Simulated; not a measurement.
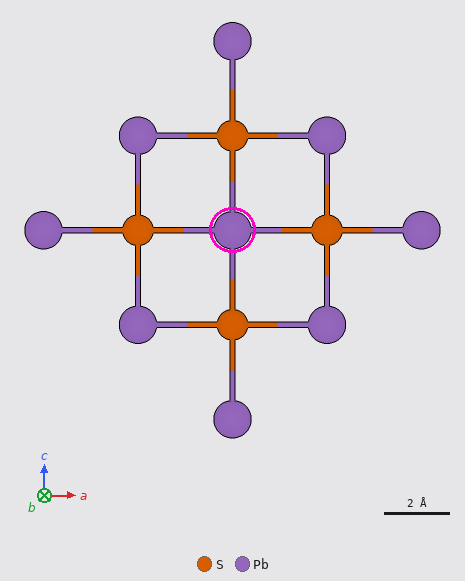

Perfect PbS. Style: ball-and-stick. Shown: the atoms within 6.0 Å of one point, in a slice 5.0 Å thick across the line of sight, along the b axis.

Method: DFT, PBEsol, PAW, plane waves. (plane-wave cutoff 420 eV; k-point mesh 1 × 1 × 1; mesh shifted by (0.25, 0.25, 0.25); collinear spin) Fermi-Dirac smearing of 0.01 eV. A uniform background neutralises the charged cell. The axes drawn are those of the host's conventional cell.

A lead atom is replaced by vanadium at the ringed place, in charge state +2. The supercell has 64 sites, and the atoms are relaxed at the host's cell.

**Predict the relaxed surroundings of the defect.**

In the host the Pb atom has 6 S at 2.95 Å; the V atom ends with 5 S at 2.21 to 2.50 Å. Of the host's atoms, a sulfur atom moves furthest from its site, by 0.63 Å. The V atom itself moves 0.34 Å from where it was put. The cell's net moment is 1.00 μB.

The relaxed defect, seen from the same direction:

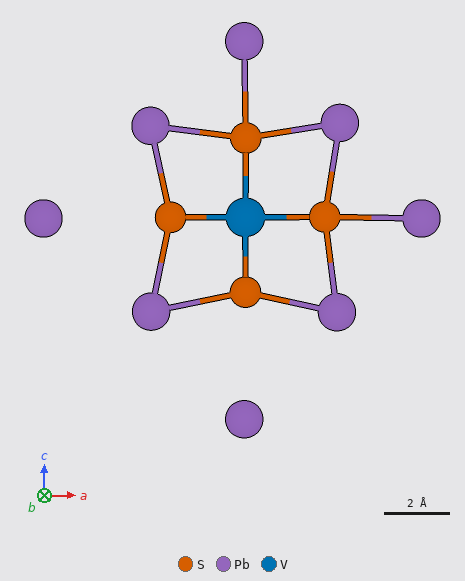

Limits of the set-up: the cell is charged, on a uniform background, and energies carry no finite-size correction.

Timing: the PBEsol relaxation behind this (64 atoms in its input) took 1.8 min of wall time on one NVIDIA GB300 GPU, with 8 threads of Arm Neoverse V2. The command was `dft run in.yaml --threads 8 --pin off --max-ram 118750MiB --runs-dir r --events-out ev --progress --plain --backend cuda --devices 0,`. The machine was shared, and the program was a development build.
